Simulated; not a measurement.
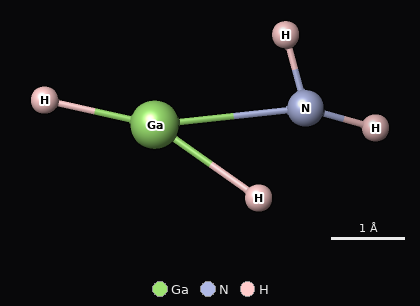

*The starting structure (ball-and-stick view, seen on its broad side). Sticks mark near contacts.*

Bond lengths as drawn: Ga–H 1.57 to 1.77 Å, Ga–N 2.13 Å and H–N 1.06 Å.

## Geometry relaxation of GaNH₄

System: GaNH₄.
Method: RKS PBE0/def2-SVP.

The input holds or restrains some coordinates. It belongs to a series of runs on one base structure; here: pulled along the bonds that form and break, towards end A.

**Input**
```yaml
crystal:
  periodic: [false, false, false]
  atoms:
    - { symbol: Ga, position_ang: [0.0, 0.0, 0.0] }
    - { symbol: "N", position_ang: [1.3882, 0.0, 1.6155] }
    - { symbol: H, position_ang: [0.5112, -0.2713, 2.1455] }
    - { symbol: H, position_ang: [2.2651, 0.2713, 2.1455] }
    - { symbol: H, position_ang: [1.7585, 0.0, 0.2012] }
    - { symbol: H, position_ang: [-1.3596, 0.0, -0.785] }
basis:
  gaussian: { orbitals: def2-SVP }
hamiltonian:
  xc: pbe0
relax:
  f_tol: 0.15
  max_steps: 25
  restrain:
    - { distance: [1, 4], at: 2.26, k: 30.0 }
    - { distance: [0, 1], at: 1.93, k: 30.0 }
    - { distance: [0, 4], at: 1.57, k: 30.0 }
output:
  orbitals: {}
```

Run on 1 thread of Intel Xeon (Granite Rapids), 32 GiB of memory available, shared host.

Run as:
```bash
dft run input.yaml --threads 1 --pin off --max-ram 2048MiB --backend cpu --events-out ev --progress --plain --runs-dir out
```

**Output**
```
The last accepted step is kept in [file] (removed where the run ends without a failure and the disk answers)
Engine: dft, x86_64-unknown-linux-gnu
Functional definition: PBE0
  parameter a = 0.25
  parameter kappa = 0.804
  parameter beta = 0.06672455060314922
  exchange = (1 - a)*pbe_x(kappa = kappa, mu = beta*pi^2/3) + a*exact_x
  correlation = pbe_c(beta = beta)
720 factors; integrals over basis functions are off by at most 2.8e-4 eV
mean field evaluation 1: about -53903.5391 eV, gradient 6.0e1 eV
mean field evaluation 2: about -53831.9821 eV, gradient 1.4e2 eV
mean field evaluation 4: about -53910.4596 eV, gradient 1.4e1 eV
mean field evaluation 8: about -53911.3432 eV, gradient 2.6e-1 eV
mean field evaluation 16: about -53911.3434 eV, gradient 1.1e-4 eV
mean field -53911.34344909 eV, -1981.2053293331 hartree, gradient 2.1e-5 eV, S^2 0.000000; 0 other end points of the search recorded, 0 dependent functions left out
the calculation of the forces begins
reference -53911.34347456 eV, -1981.2053302692 hartree; 21, 21 occupied and 45, 45 virtual orbitals, 720 factors
relax step   1: F+E_penalty+E_count = -53911.34344909 eV  Δ(F+E_penalty+E_count) = +0.000e0 eV  max|allowed force component| = 3.475e0 eV/Å  E_restraint = 10.75258628 eV  max|allowed force component, restraints' pulls added| = 2.388e1 eV/Å  Δτ_max = 0.0000 Å  (29 SCF iters, accepted)
  distance N 1 - H 4 = 1.4620 Å
  distance Ga 0 - N 1 = 2.1300 Å
  distance Ga 0 - H 4 = 1.7700 Å
these checks for a lower state are left out or cut short: starts, cluster_reference, orbital_swaps, neighbouring_geometries, increment
720 factors; integrals over basis functions are off by at most 3.2e-4 eV
mean field -53912.38786788 eV, -1981.2437110156 hartree, gradient 7.0e-6 eV, S^2 0.000000; 0 other end points of the search recorded, 0 dependent functions left out
the calculation of the forces begins
reference -53912.38789371 eV, -1981.2437119647 hartree; 21, 21 occupied and 45, 45 virtual orbitals, 720 factors
relax step   2: F+E_penalty+E_count = -53912.38786788 eV  Δ(F+E_penalty+E_count) = -1.044e0 eV  max|allowed force component| = 3.791e0 eV/Å  E_restraint = 4.32448719 eV  max|allowed force component, restraints' pulls added| = 1.731e1 eV/Å  Δτ_max = 0.1948 Å  (36 SCF iters, accepted)
  distance N 1 - H 4 = 1.7565 Å
  distance Ga 0 - N 1 = 2.0988 Å
  distance Ga 0 - H 4 = 1.6496 Å
these checks for a lower state are left out or cut short: starts, cluster_reference, orbital_swaps, neighbouring_geometries, increment
720 factors; integrals over basis functions are off by at most 4.8e-4 eV
mean field evaluation 32: about -53913.5951 eV, gradient 8.1e-5 eV
mean field -53913.59510069 eV, -1981.2880760031 hartree, gradient 8.1e-5 eV, S^2 0.000000; 0 other end points of the search recorded, 0 dependent functions left out
the calculation of the forces begins
reference -53913.59512720 eV, -1981.2880769773 hartree; 21, 21 occupied and 45, 45 virtual orbitals, 720 factors
relax step   3: F+E_penalty+E_count = -53913.59510069 eV  Δ(F+E_penalty+E_count) = -1.207e0 eV  max|allowed force component| = 4.617e0 eV/Å  E_restraint = 0.83886519 eV  max|allowed force component, restraints' pulls added| = 8.595e0 eV/Å  Δτ_max = 0.1949 Å  (31 SCF iters, accepted)
  distance N 1 - H 4 = 2.0436 Å
  distance Ga 0 - N 1 = 2.0227 Å
  distance Ga 0 - H 4 = 1.5921 Å
these checks for a lower state are left out or cut short: starts, cluster_reference, orbital_swaps, neighbouring_geometries, increment
720 factors; integrals over basis functions are off by at most 5.2e-4 eV
mean field -53915.18115610 eV, -1981.3463624645 hartree, gradient 9.6e-6 eV, S^2 0.000000; 0 other end points of the search recorded, 0 dependent functions left out
the calculation of the forces begins
reference -53915.18118277 eV, -1981.3463634443 hartree; 21, 21 occupied and 45, 45 virtual orbitals, 720 factors
relax step   4: F+E_penalty+E_count = -53915.18115610 eV  Δ(F+E_penalty+E_count) = -1.586e0 eV  max|allowed force component| = 3.306e0 eV/Å  E_restraint = 0.00329819 eV  max|allowed force component, restraints' pulls added| = 3.141e0 eV/Å  Δτ_max = 0.1950 Å  (30 SCF iters, accepted)
  distance N 1 - H 4 = 2.2690 Å
  distance Ga 0 - N 1 = 1.9235 Å
  distance Ga 0 - H 4 = 1.5799 Å
these checks for a lower state are left out or cut short: starts, cluster_reference, orbital_swaps, neighbouring_geometries, increment
720 factors; integrals over basis functions are off by at most 5.6e-4 eV
mean field -53915.77475706 eV, -1981.3681768971 hartree, gradient 2.1e-5 eV, S^2 0.000000; 0 other end points of the search recorded, 0 dependent functions left out
the calculation of the forces begins
reference -53915.77478374 eV, -1981.3681778776 hartree; 21, 21 occupied and 45, 45 virtual orbitals, 720 factors
relax step   5: F+E_penalty+E_count = -53915.77475706 eV  Δ(F+E_penalty+E_count) = -5.936e-1 eV  max|allowed force component| = 2.408e0 eV/Å  E_restraint = 0.05025500 eV  max|allowed force component, restraints' pulls added| = 1.522e0 eV/Å  Δτ_max = 0.1997 Å  (28 SCF iters, accepted)
  distance N 1 - H 4 = 2.2999 Å
  distance Ga 0 - N 1 = 1.8882 Å
  distance Ga 0 - H 4 = 1.5657 Å
these checks for a lower state are left out or cut short: starts, cluster_reference, orbital_swaps, neighbouring_geometries, increment
720 factors; integrals over basis functions are off by at most 5.6e-4 eV
mean field -53916.14406995 eV, -1981.3817488957 hartree, gradient 7.2e-6 eV, S^2 0.000000; 0 other end points of the search recorded, 0 dependent functions left out
the calculation of the forces begins
reference -53916.14409673 eV, -1981.3817498799 hartree; 21, 21 occupied and 45, 45 virtual orbitals, 720 factors
relax step   6: F+E_penalty+E_count = -53916.14406995 eV  Δ(F+E_penalty+E_count) = -3.693e-1 eV  max|allowed force component| = 2.317e0 eV/Å  E_restraint = 0.16627684 eV  max|allowed force component, restraints' pulls added| = 1.033e0 eV/Å  Δτ_max = 0.1345 Å  (29 SCF iters, accepted)
  distance N 1 - H 4 = 2.3450 Å
  distance Ga 0 - N 1 = 1.8699 Å
  distance Ga 0 - H 4 = 1.5542 Å
these checks for a lower state are left out or cut short: starts, cluster_reference, orbital_swaps, neighbouring_geometries, increment
720 factors; integrals over basis functions are off by at most 5.6e-4 eV
mean field -53916.16909942 eV, -1981.3826687117 hartree, gradient 7.6e-6 eV, S^2 0.000000; 0 other end points of the search recorded, 0 dependent functions left out
the calculation of the forces begins
reference -53916.16912617 eV, -1981.3826696945 hartree; 21, 21 occupied and 45, 45 virtual orbitals, 720 factors
relax step   7: F+E_penalty+E_count = -53916.16909942 eV  Δ(F+E_penalty+E_count) = -2.503e-2 eV  max|allowed force component| = 1.621e0 eV/Å  E_restraint = 0.10698616 eV  max|allowed force component, restraints' pulls added| = 1.756e-1 eV/Å  Δτ_max = 0.0919 Å  (28 SCF iters, accepted)
  distance N 1 - H 4 = 2.3148 Å
  distance Ga 0 - N 1 = 1.8683 Å
  distance Ga 0 - H 4 = 1.5522 Å
these checks for a lower state are left out or cut short: starts, cluster_reference, orbital_swaps, neighbouring_geometries, increment
720 factors; integrals over basis functions are off by at most 5.6e-4 eV
mean field evaluation 64: about -53916.1753 eV, gradient 2.5e-5 eV
mean field -53916.17527945 eV, -1981.3828958235 hartree, gradient 7.3e-5 eV, S^2 0.000000; 0 other end points of the search recorded, 0 dependent functions left out
the calculation of the forces begins
reference -53916.17530619 eV, -1981.3828968062 hartree; 21, 21 occupied and 45, 45 virtual orbitals, 720 factors
relax step   8: F+E_penalty+E_count = -53916.17527945 eV  Δ(F+E_penalty+E_count) = -6.180e-3 eV  max|allowed force component| = 1.590e0 eV/Å  E_restraint = 0.10737285 eV  max|allowed force component, restraints' pulls added| = 8.025e-2 eV/Å  Δτ_max = 0.0450 Å  (24 SCF iters, accepted)
  distance N 1 - H 4 = 2.3133 Å
  distance Ga 0 - N 1 = 1.8673 Å
  distance Ga 0 - H 4 = 1.5505 Å
```

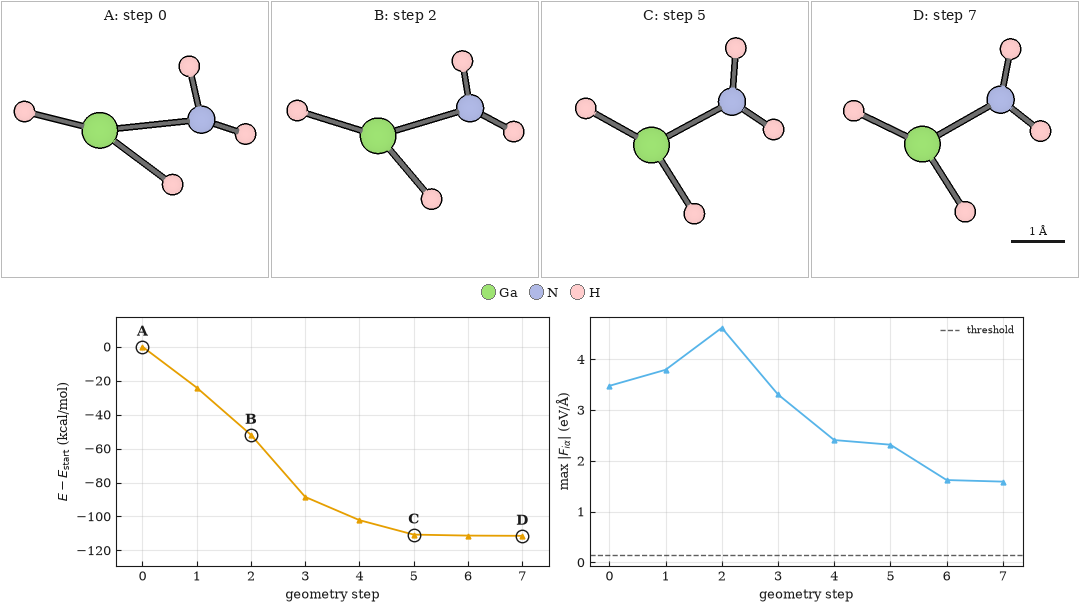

*Frames of the restrained relaxation (ball-and-stick view, seen at a tilt) above the curves, on which the letters mark them (the first geometry is step 0 here and step 1 in the log).*

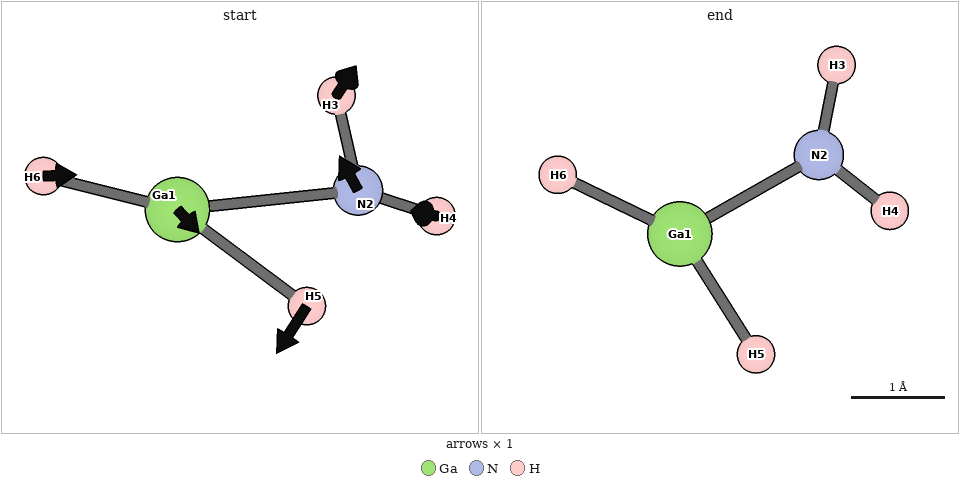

*Before (left) and after (right) the restrained relaxation, at one scale (ball-and-stick view, seen at a tilt). The black arrows give the displacements, at true length.*

H5 moves most after the best rigid fit: 0.62 Å. By element the largest moves are H 0.62 Å, N 0.44 Å, Ga 0.36 Å. Among the contacts that change: Ga1–N2 2.130 → 1.867 Å, Ga1–H5 1.770 → 1.551 Å, N2–H3 1.060 → 1.014 Å, Ga1–H6 1.570 → 1.545 Å. Among the angles that change: Ga1–N2–H3 80.8° → 132.2°, N2–Ga1–H5 42.8° → 84.7°, Ga1–N2–H4 156.7° → 116.0°. After 7 geometry steps the energy has fallen by 111.4 kcal/mol. Largest force component: 3.5 eV/Å at the start, 1.6 eV/Å at the end. (Atoms are counted from 1 in the order of the input.)

```
720 factors; integrals over basis functions are off by at most 5.6e-4 eV
mean field -53916.17527945 eV, -1981.3828958235 hartree, gradient 7.3e-5 eV, S^2 0.000000; 1 other end points of the search recorded, 0 dependent functions left out
the calculation of the forces begins
reference -53916.17530619 eV, -1981.3828968062 hartree; 21, 21 occupied and 45, 45 virtual orbitals, 720 factors
Total energy: -53916.17530619 eV, -1981.3828968062 hartree
Atom 0 at     0.359729     0.021484    -0.016726 Å, force     1.127448    -0.025684     1.589589 eV/Å
Atom 1 at     0.975018    -0.045644     1.744982 Å, force    -1.294425    -0.057772    -0.277021 eV/Å
Atom 2 at     0.490577    -0.112168     2.632903 Å, force    -0.003564    -0.027997     0.047248 eV/Å
Atom 3 at     1.974356     0.043987     1.869136 Å, force     0.080248     0.013059     0.006988 eV/Å
Atom 4 at     1.859284     0.170453    -0.381715 Å, force     0.072406     0.087820    -1.357144 eV/Å
Atom 5 at    -1.095565    -0.078112    -0.525879 Å, force     0.017887     0.010574    -0.009659 eV/Å
Dipole moment:    -0.098207     0.001334     0.102527 e Å
```

**Trajectory as extended XYZ (Å, eV, eV/Å), 8 frames, from step=1 to step=8**
```
6
Properties=species:S:1:pos:R:3:forces:R:3 step=1 energy=-53911.34345
Ga    0.0000    0.0000    0.0000    3.4752   0.6582  -2.4050
N     1.3882    0.0000    1.6155    0.4162   0.5688   0.7580
H     0.5112   -0.2713    2.1455    1.4813  -0.3229   0.5673
H     2.2651    0.2713    2.1455   -1.7708  -0.0788   0.3088
H     1.7585    0.0000    0.2012   -2.0375  -0.7859  -0.0397
H    -1.3596    0.0000   -0.7850   -1.5645  -0.0394   0.8107
6
Properties=species:S:1:pos:R:3:forces:R:3 step=2 energy=-53912.38787
Ga    0.1041    0.0101    0.0081    3.7910   0.8979  -0.5625
N     1.3303    0.0204    1.7113   -2.3049  -0.0294  -0.4744
H     0.5000   -0.2877    2.1879    0.6845  -0.2198   2.5981
H     2.2397    0.2707    2.1683   -1.7015  -0.2017  -0.2897
H     1.7535   -0.0130    0.0069   -1.0967  -0.2421  -2.6575
H    -1.3641   -0.0004   -0.7598    0.6276  -0.2050   1.3860
6
Properties=species:S:1:pos:R:3:forces:R:3 step=3 energy=-53913.59510
Ga    0.1951    0.0272    0.0472    2.6254   0.4866   0.3920
N     1.2321    0.0258    1.7839    1.0925   1.5023  -3.1795
H     0.4911   -0.2949    2.2589   -2.2912  -1.3225   4.6172
H     2.2074    0.2639    2.1517   -2.4595  -0.6386  -0.7633
H     1.7692   -0.0162   -0.1874   -0.4052   0.0647  -2.4292
H    -1.3315   -0.0058   -0.7317    1.4379  -0.0925   1.3628
6
Properties=species:S:1:pos:R:3:forces:R:3 step=4 energy=-53915.18116
Ga    0.2929    0.0375    0.0749    1.5997   0.1997   0.4174
N     1.1548    0.0532    1.7944   -3.3058  -0.4615  -0.9043
H     0.4303   -0.3210    2.4169    1.3715   0.5249   1.1060
H     2.1250    0.2402    2.0736   -0.8590  -0.4003  -0.1189
H     1.8058   -0.0030   -0.3785   -0.2758   0.1633  -1.6603
H    -1.2454   -0.0069   -0.6585    1.4693  -0.0261   1.1600
6
Properties=species:S:1:pos:R:3:forces:R:3 step=5 energy=-53915.77476
Ga    0.3301    0.1597    0.0369    1.5341  -0.7377   0.9779
N     1.0829    0.0552    1.7654   -2.4080  -0.0585  -0.7625
H     0.3950   -0.2266    2.4589    0.8519   0.1885   0.7934
H     2.0749    0.0817    2.0037   -0.5697  -0.1050  -0.0256
H     1.8267    0.0546   -0.4109   -0.0822   0.3535  -1.4967
H    -1.1462   -0.1246   -0.5313    0.6739   0.3592   0.5135
6
Properties=species:S:1:pos:R:3:forces:R:3 step=6 energy=-53916.14407
Ga    0.3688    0.1065   -0.0092    1.2798  -0.5021   1.4147
N     1.0234   -0.0426    1.7360   -2.3166  -0.0960   0.4243
H     0.4061   -0.1493    2.5683    1.0326   0.1645  -0.6298
H     2.0085    0.0714    1.9499   -0.1520   0.0001   0.0256
H     1.8595    0.1220   -0.4486   -0.0095   0.2516  -1.3048
H    -1.1029   -0.1080   -0.4736    0.1658   0.1819   0.0701
6
Properties=species:S:1:pos:R:3:forces:R:3 step=7 energy=-53916.16910
Ga    0.3705    0.0170   -0.0300    1.0964   0.0308   1.6206
N     0.9818   -0.0117    1.7352   -1.4142  -0.1582  -0.1743
H     0.4694   -0.1384    2.6031    0.0661   0.0421   0.0083
H     1.9777    0.0471    1.8985    0.0922   0.0023  -0.0508
H     1.8724    0.1617   -0.3944    0.0270   0.0792  -1.3768
H    -1.1084   -0.0757   -0.4897    0.1325   0.0037  -0.0270
6
Properties=species:S:1:pos:R:3:forces:R:3 step=8 energy=-53916.17528
Ga    0.3597    0.0215   -0.0167    1.1274  -0.0257   1.5896
N     0.9750   -0.0456    1.7450   -1.2944  -0.0578  -0.2770
H     0.4906   -0.1122    2.6329   -0.0036  -0.0280   0.0472
H     1.9744    0.0440    1.8691    0.0802   0.0131   0.0070
H     1.8593    0.1705   -0.3817    0.0724   0.0878  -1.3571
H    -1.0956   -0.0781   -0.5259    0.0179   0.0106  -0.0097
```

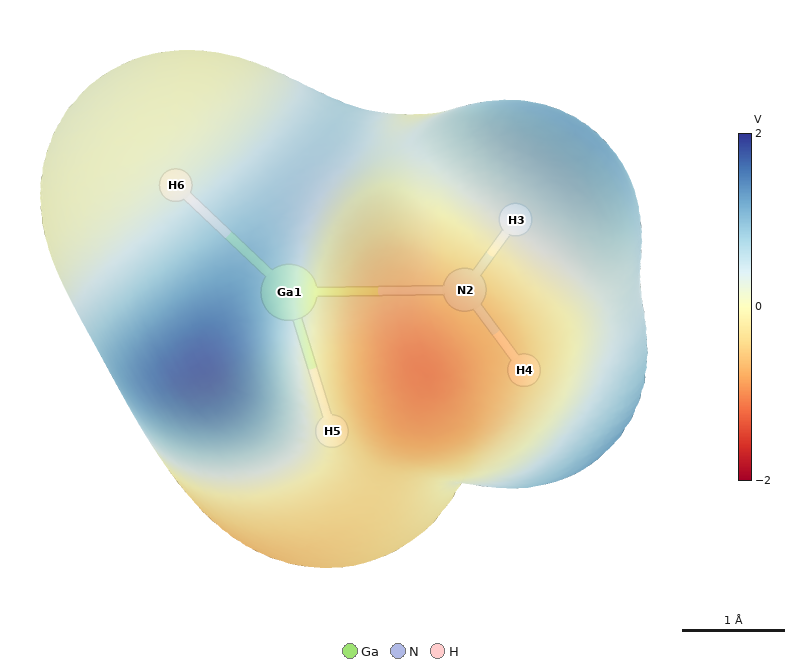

*The molecular electrostatic potential painted on the density surface at 0.002 e/bohr³, seen at a tilt; the colour scale runs from red (negative) to blue (positive).*

A positive charge is drawn to the negative regions and a negative charge to the positive ones.

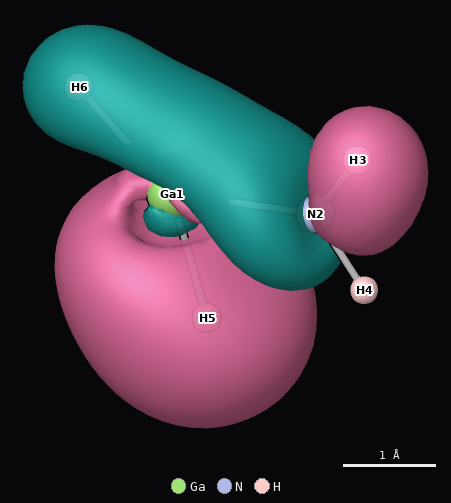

*One frontier orbital at ±0.1 Å⁻³ᐟ² (teal and pink are the two phases), seen at a tilt.*

The HOMO−1, at −8.13 eV. By Hirshfeld shares it lies mainly on H5 (40 %), Ga1 (35 %) and N2 (15 %); it is symmetric in the molecular plane (σ or in-plane lone-pair type).

**Key numbers**

```csv
quantity,value
outcome,converged under the restraints of the input
total energy,−53916.1753 eV
mean-field energy,−53916.1753 eV
"largest force (length of the vector) at the end, held atoms and coordinates included",1.949 eV/Å
wall time,9.1 s
peak memory,0.14 GiB
```
